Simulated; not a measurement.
# C$_{2}$H$_{6}$OSW (SMILES [CH3][W]([CH3])(=[O])=[S]): what the fields show

The calculation's input:

```
crystal:
  periodic: [false, false, false]
  atoms:
    - {symbol: C, position_ang: [-1.708006, 0.508132, 0.165614]}
    - {symbol: W, position_ang: [0.207573, 0.317115, -0.671972]}
    - {symbol: C, position_ang: [1.471227, -0.896375, 0.484859]}
    - {symbol: O, position_ang: [0.032683, -0.422701, -2.185910]}
    - {symbol: S, position_ang: [1.080351, 2.252270, -0.853086]}
    - {symbol: H, position_ang: [-1.630833, 0.980187, 1.150662]}
    - {symbol: H, position_ang: [-2.376712, 1.111471, -0.452994]}
    - {symbol: H, position_ang: [-2.145684, -0.492154, 0.269034]}
    - {symbol: H, position_ang: [1.600570, -0.448970, 1.475948]}
    - {symbol: H, position_ang: [2.458295, -1.022316, 0.033536]}
    - {symbol: H, position_ang: [1.010516, -1.886658, 0.584300]}
basis:
  gaussian: {orbitals: def2-TZVPP}
hamiltonian: {xc: pbe0, dispersion: d4}
output: {orbitals: {seedname: orbitals}}
```

Run with:

```sh
dft run in.yaml --threads 4 --pin off --events-out ev --progress --plain --max-ram 11315MiB
```

Geometry: PBE0-D4/def2-TZVP; core potentials replace the inner electrons of W.

The calculation used RKS PBE0-D4/def2-TZVPP.

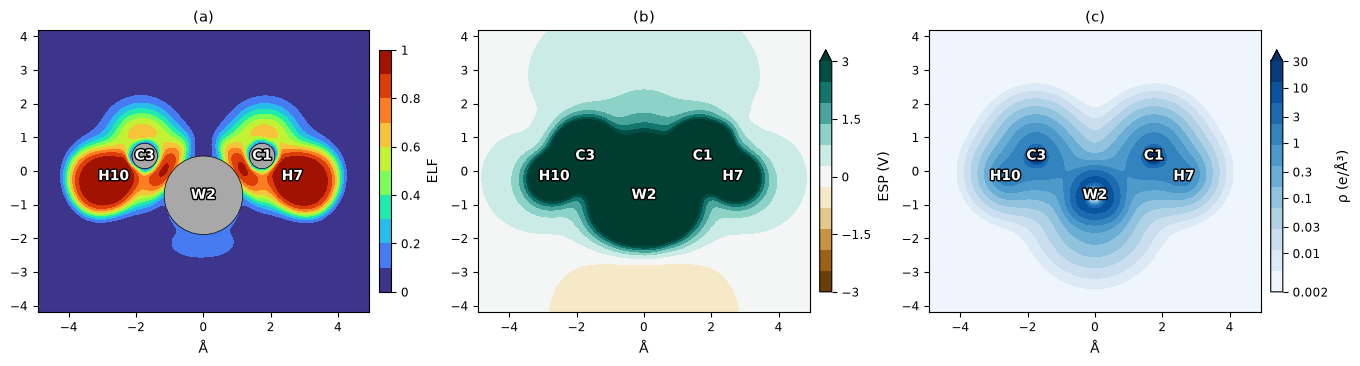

Figure 1. (a) electron localisation function; (b) electrostatic potential; (c) electron density on the plane of atoms W2, C1 and H7. Grey discs cover the atomic cores in the ELF map.

**Interpret the plot.**

- Atoms in the plane: C, W and H.
- C–W (2.10 Å): ρ at the midpoint is about 0.95 e/Å³; the ELF peaks at about 0.90 in the valence shell of C, 0.7 Å from its nucleus, and is about 0.55 at the midpoint.
- C–H (1.09 Å): the density is about 1.9 e/Å³ at the midpoint; the ELF climbs to about 1 towards the hydrogen, as it does in any bond to H; a covalent bond by its length.
- In this plane, outside the dense part of the molecule, the potential is most negative (−0.8 V) near S5, which lies off the plane.

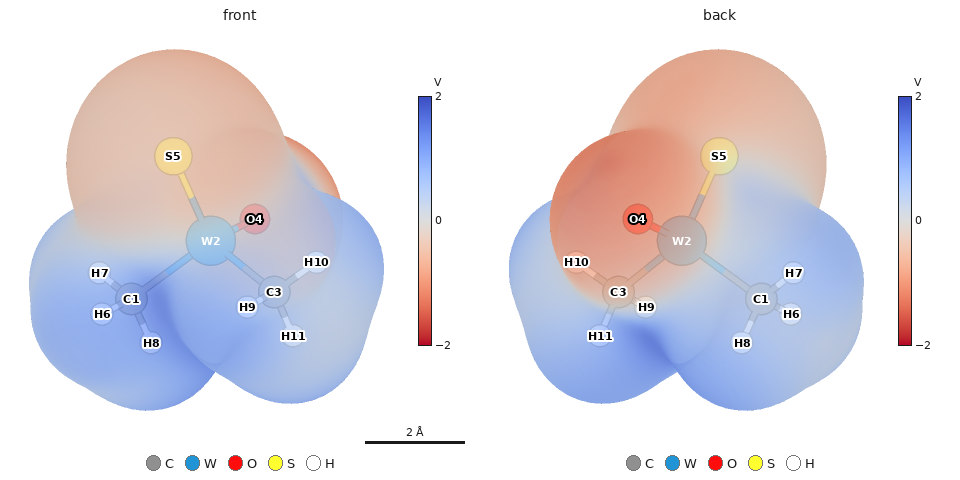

Figure 2. The molecular electrostatic potential painted on the density surface at 0.001 e/bohr³, seen from the front and from behind; the colour scale runs from red (negative) to blue (positive).

**Describe the electrostatic potential map.**

The most negative region (about −1.3 V) lies over O4, the most positive (about +1.5 V) over W2. O4 is a likely acceptor of a hydrogen bond.

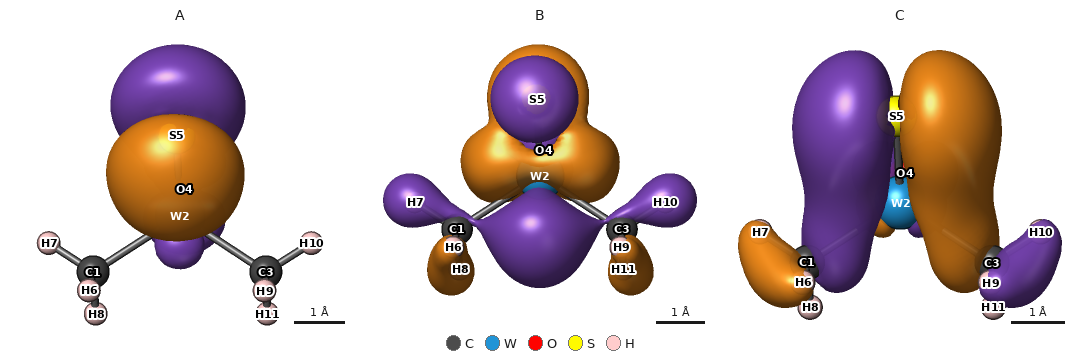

Figure 3. Three frontier orbitals at ±0.08 Å⁻³ᐟ² (orange and purple are the two phases), in no order.

**Which picture is the HOMO−1, the HOMO and the LUMO?**

C is the HOMO−1 (−7.94 eV). By Hirshfeld shares it lies mainly on S5 (about 60 %), W2 (about 20 %), C1 (about 5 %) and C3 (about 5 %). A is the HOMO (−7.55 eV). By Hirshfeld shares it lies mainly on S5 (about 70 %), O4 (about 15 %) and W2 (about 15 %); largely a lone pair of S5. B is the LUMO (−2.73 eV). It lies mainly on W2 (about 60 %), S5 (about 15 %), C1 (about 5 %) and C3 (about 5 %).

**What is the HOMO–LUMO gap?**

4.82 eV between the orbital energies.

Run time: the PBE0-D4/def2-TZVPP single point behind this (11 atoms in its input) took 4.6 s on 4 threads of Arm Neoverse V2. The host was shared with other jobs. The program was a development build.
